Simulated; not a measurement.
## Phonon calculation, with input and output: CH₂NOS (charge −1)

The run: phonon calculation of CH₂NOS, charge −1, SMILES NC(=O)[S-]. Method and program: RKS PBE-D4/def2-SVP.

It belongs to a series of runs on one base structure; here: vibrations at the highest image of the band.

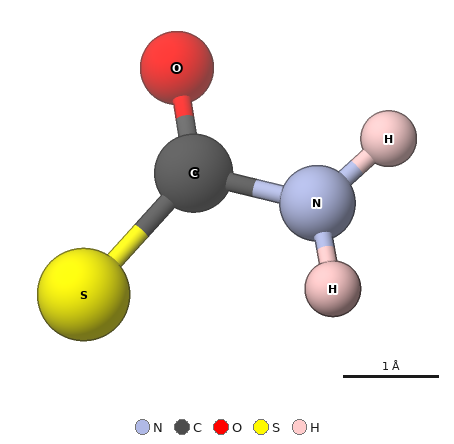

**Figure 1.** The structure (ball-and-stick view, seen at a tilt). Bond lengths as drawn: C–N 1.41 Å, C–O 1.24 Å, C–S 1.75 Å and H–N 1.02 Å.

**Input**
```yaml
crystal:
  periodic: [false, false, false]
  atoms:
    - { symbol: "N", position_ang: [-0.735568, -0.124345, 0.117334] }
    - { symbol: C, position_ang: [0.650356, 0.121707, 0.056509] }
    - { symbol: O, position_ang: [1.24957, 0.314342, 1.130633] }
    - { symbol: S, position_ang: [1.276504, 0.107155, -1.582918] }
    - { symbol: H, position_ang: [-1.198173, -0.13657, 1.029031] }
    - { symbol: H, position_ang: [-1.242689, -0.2823, -0.750588] }
total_charge: -1
basis:
  gaussian: { orbitals: def2-SVP }
hamiltonian:
  xc: pbe
  dispersion: d4
phonons: {}
```

Run as:
```bash
dft run input.yaml --threads 1 --pin off --max-ram 2048MiB --backend cpu --events-out ev --progress --plain --runs-dir out
```

**What the program printed**
```
Engine: dft, aarch64-unknown-linux-gnu
Functional definition: PBE
  parameter kappa = 0.804
  parameter beta = 0.06672455060314922
  exchange = pbe_x(kappa = kappa, mu = beta*pi^2/3)
  correlation = pbe_c(beta = beta)
794 factors; their error is unknown
mean field evaluation 1: about -15424.2546 eV, gradient 3.5e1 eV
mean field evaluation 2: about -15419.0193 eV, gradient 6.4e1 eV
mean field evaluation 4: about -15426.7205 eV, gradient 5.4e0 eV
mean field evaluation 8: about -15426.7746 eV, gradient 1.7e-1 eV
mean field evaluation 16: about -15426.7254 eV, gradient 7.3e-5 eV
mean field -15426.72539530 eV, -566.9217016671 hartree, gradient 2.2e-5 eV, S^2 0.000000; 0 other end points of the search recorded, 0 dependent functions left out
the calculation of the forces begins
reference -15426.72541519 eV, -566.9217023982 hartree; 20, 20 occupied and 50, 50 virtual orbitals, 794 factors
these checks for a lower state are left out or cut short: stability, starts, cluster_reference, orbital_swaps, neighbouring_geometries, increment
794 factors; their error is unknown
mean field -15426.72515558 eV, -566.9216928576 hartree, gradient 1.6e-6 eV, S^2 0.000000; 0 other end points of the search recorded, 0 dependent functions left out
[... from here on the field's lines of each further geometry are left out, up to the last ...]
the calculation of the forces begins
reference -15426.72531317 eV, -566.9216986489 hartree; 20, 20 occupied and 50, 50 virtual orbitals, 794 factors
these checks for a lower state are left out or cut short: stability, starts, cluster_reference, orbital_swaps, neighbouring_geometries, increment
794 factors; their error is unknown
mean field -15426.72529128 eV, -566.9216978447 hartree, gradient 2.8e-6 eV, S^2 0.000000; 0 other end points of the search recorded, 0 dependent functions left out
the calculation of the forces begins
reference -15426.72531118 eV, -566.9216985757 hartree; 20, 20 occupied and 50, 50 virtual orbitals, 794 factors
WARN: phonons: modes at or below zero, which the zero-point energy, F, S and C_V leave out: 1, the lowest at -441.00 cm⁻¹. A minimum has none, and a first-order saddle one
Total energy: -15426.85591426 eV, -566.9264981507 hartree
Atom 0 at    -0.735568    -0.124345     0.117334 Å, force    -0.013725    -0.004356     0.005597 eV/Å
Atom 1 at     0.650356     0.121707     0.056509 Å, force    -0.004833     0.002444    -0.010488 eV/Å
Atom 2 at     1.249570     0.314342     1.130633 Å, force     0.005019    -0.000868     0.005559 eV/Å
Atom 3 at     1.276504     0.107155    -1.582918 Å, force     0.001400    -0.000046     0.002258 eV/Å
Atom 4 at    -1.198173    -0.136570     1.029031 Å, force     0.005579     0.002140    -0.003005 eV/Å
Atom 5 at    -1.242689    -0.282300    -0.750588 Å, force     0.006559     0.000686     0.000079 eV/Å
Dipole moment:    -0.782195    -0.126060     0.192917 e Å
Vibrations: -441.00 383.53 479.24 556.29 674.06 684.18 991.20 1155.04 1433.61 1642.84 3430.45 3627.63 cm⁻¹, zero-point energy 0.933482 eV
```

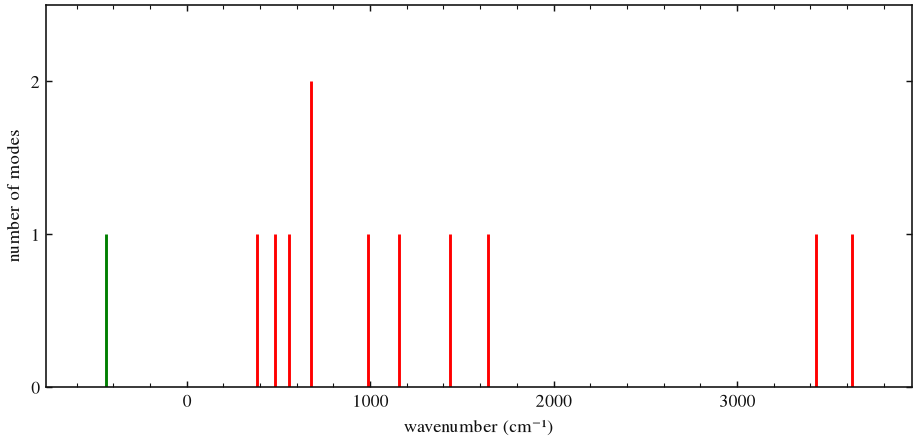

**Figure 2.** Harmonic vibrational wavenumbers from the force constants; neighbouring modes closer than 18 cm⁻¹ are counted in one stick, and imaginary ones are drawn at negative wavenumbers. 12 modes from 441i to 3628 cm⁻¹, 1 imaginary beyond 8i (441i cm⁻¹): a first-order saddle point, if the geometry is stationary.

**Results in brief**

```tsv
quantity	value
outcome	converged
total energy	−15426.8559 eV
mean-field energy	−15426.7254 eV
largest force (length of the vector)	0.015 eV/Å
hardware	1 thread of Arm Neoverse V2, 24 GiB of memory available, shared host
wall time	31 s
peak memory	0.1 GiB
```
